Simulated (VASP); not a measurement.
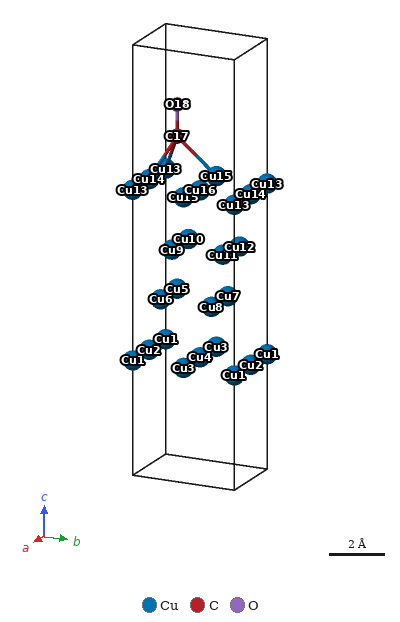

The structure as given in the input (ball-and-stick view of the cell of the calculation, with the vacuum cut short, seen slightly off an axis; bonded neighbours outside the cell are drawn too; atoms are numbered from 1 in the order of the input).

Single-point calculation of Cu16CO (part 1 of 3)

The run: single-point calculation of Cu16CO (slab, 18 atoms in the cell). Method and program: Kohn-Sham DFT of a periodic cell, PBE, VASP PAW PBE potentials, recommended, no spin polarisation (VASP 6.6.1).

OSZICAR:
```
N       E                     dE             d eps       ncg     rms          rms(c)
DAV:   1     0.184347130779E+04    0.18435E+04   -0.79470E+04  1512   0.214E+03
DAV:   2     0.226174581536E+03   -0.16173E+04   -0.15723E+04  1512   0.478E+02
DAV:   3    -0.454536181725E+02   -0.27163E+03   -0.25524E+03  1924   0.236E+02
DAV:   4    -0.849752496859E+02   -0.39522E+02   -0.36859E+02  2360   0.902E+01
DAV:   5    -0.878902133441E+02   -0.29150E+01   -0.27732E+01  2304   0.276E+01    0.342E+01
RMM:   6    -0.859908615985E+02    0.18994E+01   -0.21178E+02  1661   0.120E+02    0.232E+01
RMM:   7    -0.763139564452E+02    0.96769E+01   -0.50631E+01  1622   0.625E+01    0.104E+01
RMM:   8    -0.724372145333E+02    0.38767E+01   -0.45973E+00  1641   0.142E+01    0.553E+00
RMM:   9    -0.716703724623E+02    0.76684E+00   -0.16270E+00  1699   0.892E+00    0.222E+00
RMM:  10    -0.716443178177E+02    0.26055E-01   -0.10579E+00  1798   0.554E+00    0.218E+00
RMM:  11    -0.715870846867E+02    0.57233E-01   -0.35175E-01  1640   0.424E+00    0.878E-01
RMM:  12    -0.715835030113E+02    0.35817E-02   -0.13397E-01  1868   0.168E+00    0.471E-01
RMM:  13    -0.715808468307E+02    0.26562E-02   -0.33641E-02  1694   0.120E+00    0.369E-01
RMM:  14    -0.715788551299E+02    0.19917E-02   -0.14745E-02  1756   0.695E-01    0.130E-01
RMM:  15    -0.715792000644E+02   -0.34493E-03   -0.78312E-03  2153   0.343E-01    0.116E-01
RMM:  16    -0.715785932420E+02    0.60682E-03   -0.11501E-03  1772   0.195E-01    0.563E-02
RMM:  17    -0.715784978571E+02    0.95385E-04   -0.56635E-04  1936   0.119E-01    0.356E-02
RMM:  18    -0.715784700459E+02    0.27811E-04   -0.35110E-04  2116   0.703E-02    0.281E-02
RMM:  19    -0.715784730569E+02   -0.30110E-05   -0.64415E-05  1851   0.397E-02    0.207E-02
RMM:  20    -0.715785119366E+02   -0.38880E-04   -0.41970E-05  1781   0.344E-02    0.202E-02
RMM:  21    -0.715785709901E+02   -0.59053E-04   -0.36811E-05  1767   0.303E-02    0.145E-02
RMM:  22    -0.715786316289E+02   -0.60639E-04   -0.20857E-05  1950   0.174E-02    0.105E-02
RMM:  23    -0.715786603068E+02   -0.28678E-04   -0.75700E-06  1992   0.110E-02    0.815E-03
RMM:  24    -0.715786775106E+02   -0.17204E-04   -0.33324E-06  1937   0.738E-03    0.592E-03
RMM:  25    -0.715787153581E+02   -0.37848E-04   -0.39825E-06  1789   0.469E-03    0.341E-03
RMM:  26    -0.715787254808E+02   -0.10123E-04   -0.62645E-07  1283   0.357E-03    0.217E-03
RMM:  27    -0.715787319815E+02   -0.65007E-05   -0.41223E-07  1145   0.320E-03    0.125E-03
RMM:  28    -0.715787375456E+02   -0.55641E-05   -0.39700E-07  1116   0.221E-03    0.588E-04
RMM:  29    -0.715787409100E+02   -0.33644E-05   -0.16031E-07  1019   0.218E-03    0.463E-04
RMM:  30    -0.715787423594E+02   -0.14494E-05   -0.87733E-08   990   0.155E-03    0.144E-04
RMM:  31    -0.715787430541E+02   -0.69473E-06   -0.40413E-08   955   0.107E-03    0.206E-04
RMM:  32    -0.715787433946E+02   -0.34051E-06   -0.24770E-08   932   0.975E-04    0.106E-04
RMM:  33    -0.715787435361E+02   -0.14145E-06   -0.11581E-08   892   0.605E-04    0.810E-05
RMM:  34    -0.715787435932E+02   -0.57138E-07   -0.67923E-09   846   0.587E-04
   1 F= -.71578744E+02 E0= -.71569417E+02  d E =-.186527E-01
```

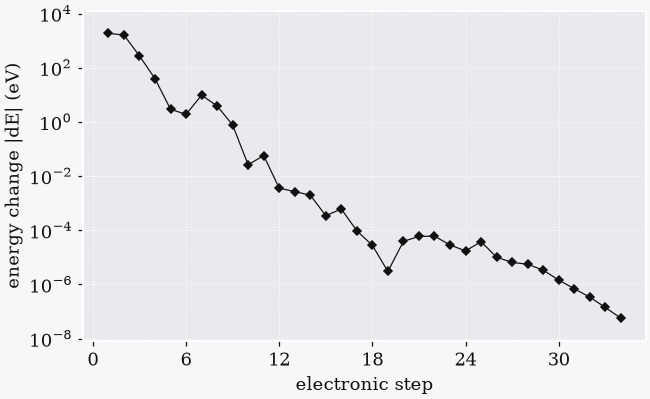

Convergence of the self-consistent field: energy change |dE| against the electronic step. It takes 34 electronic steps. The density is held fixed in the first few steps, and dE rises again when its update begins.

Parts of OUTCAR:
```
PREC = Accurate
   ENCUT = 520
   EDIFF = 1E-7
   ISMEAR = 0
   LREAL = Auto
   LASPH = T
   NELM = 100
   ISIF = 2
   GGA = PE

 ion  position               nearest neighbor table
   1  0.000  0.000  0.371-   6 2.56   7 2.56   2 2.56   2 2.56   3 2.56   4 2.56   3 2.56   4 2.56
                             5 2.56
   2  0.500  0.000  0.371-   5 2.56   8 2.56   1 2.56   1 2.56   3 2.56   4 2.56   4 2.56   3 2.56
                             6 2.56
   3  0.000  0.500  0.371-   8 2.56   5 2.56   4 2.56   4 2.56   1 2.56   2 2.56   2 2.56   1 2.56
                             7 2.56
   4  0.500  0.500  0.371-   7 2.56   6 2.56   3 2.56   3 2.56   1 2.56   2 2.56   1 2.56   2 2.56
                             8 2.56
   5  0.167  0.167  0.457-   9 2.53  10 2.53  12 2.53   2 2.56   3 2.56   6 2.56   6 2.56   7 2.56
                             8 2.56   7 2.56   8 2.56   1 2.56
   6  0.667  0.167  0.457-   9 2.53  10 2.53   1 2.56   4 2.56   5 2.56   5 2.56   7 2.56   8 2.56
                             8 2.56   7 2.56   2 2.56  11 2.61
   7  0.167  0.667  0.457-  12 2.53  10 2.53   4 2.56   1 2.56   8 2.56   8 2.56   5 2.56   6 2.56
                             6 2.56   5 2.56   3 2.56  11 2.61
   8  0.667  0.667  0.457-  12 2.53   9 2.53   3 2.56   2 2.56   7 2.56   7 2.56   5 2.56   6 2.56
                             5 2.56   6 2.56   4 2.56  11 2.61
   9  0.835  0.332  0.542-  16 2.51   5 2.53   6 2.53   8 2.53  10 2.54  12 2.54  11 2.56  11 2.56
                            10 2.57  12 2.57  15 2.61  13 2.61
  10  0.332  0.332  0.542-  16 2.51   5 2.53   6 2.53   7 2.53   9 2.54  12 2.54  11 2.56  11 2.56
                             9 2.57  12 2.57  15 2.61  14 2.61
  11  0.833  0.833  0.546-  14 2.54  15 2.54  13 2.54  12 2.56   9 2.56  10 2.56  10 2.56  12 2.56
                             9 2.56   8 2.61   7 2.61   6 2.61
  12  0.332  0.835  0.542-  16 2.51   5 2.53   8 2.53   7 2.53  10 2.54   9 2.54  11 2.56  11 2.56
                             9 2.57  10 2.57  14 2.61  13 2.61
  13  0.000  0.000  0.631-  17 2.05  11 2.54  14 2.55  15 2.55  14 2.56  15 2.56  16 2.56  16 2.56
                            12 2.61   9 2.61
  14  0.500  0.000  0.631-  17 2.05  11 2.54  13 2.55  15 2.55  13 2.56  15 2.56  16 2.56  16 2.56
                            12 2.61  10 2.61
  15  0.000  0.500  0.631-  17 2.05  11 2.54  14 2.55  13 2.55  13 2.56  14 2.56  16 2.56  16 2.56
                             9 2.61  10 2.61
  16  0.500  0.500  0.625-  10 2.51   9 2.51  12 2.51  15 2.56  15 2.56  14 2.56  13 2.56  13 2.56
                            14 2.56
  17  0.167  0.167  0.689-  18 1.17  14 2.05  15 2.05  13 2.05
  18  0.167  0.167  0.738-  17 1.17

  LATTYP: Found a hexagonal cell.
 ALAT       =     5.1123820280
 C/A-ratio  =     4.7456085121

  Lattice vectors:

 A1 = (  -2.5561910140,  -4.4274527101,   0.0000000000)
 A2 = (   5.1123820280,   0.0000000000,   0.0000000000)
 A3 = (   0.0000000000,   0.0000000000,  24.2613636694)

Analysis of symmetry for initial positions (statically):
=====================================================================
 Subroutine PRICEL returns:
 Original cell was already a primitive cell.

 Routine SETGRP: Setting up the symmetry group for a
 hexagonal supercell.

 Subroutine GETGRP returns: Found  6 space group operations
 (whereof  2 operations were pure point group operations)
 out of a pool of 24 trial point group operations.

The static configuration has the point symmetry C_1h.
 The point group associated with its full space group is C_3v.

Analysis of symmetry for dynamics (positions and initial velocities):
=====================================================================
 Subroutine PRICEL returns:
 Original cell was already a primitive cell.

 Routine SETGRP: Setting up the symmetry group for a
 hexagonal supercell.

 Subroutine GETGRP returns: Found  6 space group operations
 (whereof  2 operations were pure point group operations)
 out of a pool of 24 trial point group operations.

The dynamic configuration has the point symmetry C_1h.
 The point group associated with its full space group is C_3v.

 Subroutine INISYM returns: Found  6 space group operations
 (whereof  2 operations are pure point group operations),
 and found     1 'primitive' translations

----------------------------------------------------------------------------------------

                                     Primitive cell

  volume of cell :     549.1518

  direct lattice vectors                    reciprocal lattice vectors
     5.112382028  0.000000000  0.000000000     0.195603536 -0.112931754  0.000000000
     2.556191014  4.427452710  0.000000000     0.000000000  0.225863508  0.000000000
     0.000000000  0.000000000 24.261363669     0.000000000  0.000000000  0.041217799

  length of vectors
     5.112382028  5.112382028 24.261363669     0.225863508  0.225863508  0.041217799

  position of ions in fractional coordinates (direct lattice)
     0.000000000  0.000000000  0.370960187
     0.500000000  0.000000000  0.370960187
     0.000000000  0.500000000  0.370960187
     0.500000000  0.500000000  0.370960187
     0.166666667  0.166666667  0.456986729
     0.666666667  0.166666667  0.456986729
     0.166666667  0.666666667  0.456986729
     0.666666667  0.666666667  0.456986729
     0.835098934  0.332450533  0.541824120
     0.332450533  0.332450533  0.541824120
     0.833333333  0.833333333  0.545548966
     0.332450533  0.835098934  0.541824120
     0.000088221  0.000088221  0.630672648
     0.499823557  0.000088221  0.630672648
     0.000088221  0.499823557  0.630672648
     0.500000000  0.500000000  0.625117407
     0.166666667  0.166666667  0.689224668
     0.166666667  0.166666667  0.737568874

  ion indices of the primitive-cell ions
   primitive index   ion index
                 1           1
                 2           2
                 3           3
                 4           4
                 5           5
                 6           6
                 7           7
                 8           8
                 9           9
                10          10
                11          11
                12          12
                13          13
                14          14
                15          15
                16          16
                17          17
                18          18

----------------------------------------------------------------------------------------

 KPOINTS: Automatic mesh

Automatic generation of k-mesh.
 Grid dimensions read from file:
 generate k-points for:    6    6    1

 Generating k-lattice:

  Cartesian coordinates                     Fractional coordinates (reciprocal lattice)
     0.032600589 -0.018821959  0.000000000     0.166666667  0.000000000  0.000000000
     0.000000000  0.037643918  0.000000000     0.000000000  0.166666667  0.000000000
     0.000000000  0.000000000  0.041217799     0.000000000  0.000000000  1.000000000

  Length of vectors
     0.037643918  0.037643918  0.041217799

  Shift w.r.t. Gamma in fractional coordinates (k-lattice)
     0.000000000  0.000000000  0.000000000

 Subroutine IBZKPT returns following result:
 ===========================================

 Found      7 irreducible k-points:

 Following reciprocal coordinates:
            Coordinates               Weight
  0.000000  0.000000  0.000000      1.000000
  0.166667  0.000000  0.000000      6.000000
  0.333333 -0.000000  0.000000      6.000000
  0.500000 -0.000000  0.000000      3.000000
  0.333333  0.166667  0.000000      6.000000
  0.500000  0.166667  0.000000     12.000000
 -0.333333  0.333333  0.000000      2.000000
   k-points           NKPTS =      7   k-points in BZ     NKDIM =      7   number of bands    NBANDS=    108
   number of dos      NEDOS =    301   number of ions     NIONS =     18
   total plane-waves  NPLWV = 288000
   dimension x,y,z NGX =    40 NGY =   40 NGZ =  180
   dimension x,y,z NGXF=    80 NGYF=   80 NGZF=  360
   ions per type =              16   1   1
   NGX,Y,Z   is equivalent  to a cutoff of  13.01, 13.01, 12.33 a.u.
   NGXF,Y,Z  is equivalent  to a cutoff of  26.01, 26.01, 24.67 a.u.
 SYSTEM =  unknown system
   PREC   = accura    normal or accurate (medium, high low for compatibility)
   ISTART =      0    job   : 0-new  1-cont  2-samecut
   ICHARG =      2    charge: 1-file 2-atom 10-const
   ISPIN  =      1    spin polarized calculation?
   LNONCOLLINEAR =      F non collinear calculations
   LSORBIT =      F    spin-orbit coupling
   LASPH  =      T    aspherical Exc in radial PAW
   ENCUT  =  520.0 eV  38.22 Ry    6.18 a.u.   9.51  9.51 45.11*2*pi/ulx,y,z
   NELM   =    100;   NELMIN=  2; NELMDL= -5     # of ELM steps
   EDIFF  = 0.1E-06   stopping-criterion for ELM
   LREAL  =      T    real-space projection
   EDIFFG = 0.1E-05   stopping-criterion for IOM
   NSW    =      0    number of steps for IOM
   IBRION =     -1    ionic relax: 0-MD 1-quasi-New 2-CG
   NFREE  =      0    steps in history (QN), initial steepest desc. (CG)
   ISIF   =      2    stress and relaxation
   ISYM   =      2    0-nonsym 1-usesym 2-fastsym
   POTIM  = 0.5000    time-step for ionic-motion
   TEBEG  =    0.0;   TEEND  =   0.0 temperature during run
   PSTRESS=    0.0 pullay stress
   NELECT =     186.0000    total number of electrons
   NUPDOWN=      -1.0000    fix difference up-down
   EMIN   =  10.00;   EMAX   =-10.00  energy-range for DOS
   EFERMI =   0.00;   METHOD = LEGACY
   ISMEAR =     0;   SIGMA  =   0.10  broadening in eV -4-tet -1-fermi 0-gaus
   EFERMI_NEDOS =   21; number of points for ismear=-14 and -15
   IALGO  =     68    algorithm
   IMIX   =      4    mixing-type and parameters
     AMIX     =   0.40;   BMIX     =  1.00
     AMIX_MAG =   1.60;   BMIX_MAG =  1.00
  volume/ion in A,a.u.               =      30.51       205.88
  Fermi-wavevector in a.u.,A,eV,Ry     =   1.141165  2.156489 17.718281  1.302257
  Thomas-Fermi vector in A             =   2.277865
   LORBIT       =      0    0 simple, 1 ext, 2 COOP (PROOUT), +10 PAW based schemes
   GGA     = PE    functional components
   LHFCALC =     F    Hartree Fock is set to
   AEXX    =    0.0000 exact exchange contribution
   IVDW    =     0    specifies the selected vdW correction
   LEPSILON=     F    determine dielectric tensor
   LRPA    =     F    only Hartree local field effects (RPA)
 non-spin polarized calculation
 RMM-DIIS sequential band-by-band and
 Gauss-broadening in eV      SIGMA  =   0.10
  energy-cutoff  :      520.00
  volume of cell :      549.15
 maximum number of plane-waves:     14839
 NGX is ok and might be reduce to    40
   NGX = 19   NGY = 19   NGZ = 91

 dipolmoment           0.000000      0.000000     -0.404309 electrons x Angstroem

 number of electron     186.0000023 magnetization

 dipolmoment           0.000000      0.000000      0.076668 electrons x Angstroem

 Free energy of the ion-electron system (eV)
  ---------------------------------------------------
  ext. energy  EPLUGINS =         0.00000000
  ---------------------------------------------------
  free energy    TOTEN  =       -71.57874359 eV

  energy without entropy =      -71.56009090  energy(sigma->0) =      -71.56941724

 E-fermi :  -0.3350     XC(G=0):  -5.4832     alpha+bet : -4.9317

 val. band max:       -0.4203787965   @ k =   0.5000  -0.0000   0.0000
 cond. band min:      -0.2550413849   @ k =   0.5000   0.1667   0.0000
 fundamental gap:      0.1653374116
 Fermi energy:        -0.3350184688
```

The PBE single point behind this (18 atoms in its input) took 17 min of wall time on one MPI rank of Intel Xeon 6975P-C (Granite Rapids). Command: `mpirun -np 1 vasp_std > vasp.out`. The host was shared with other jobs.
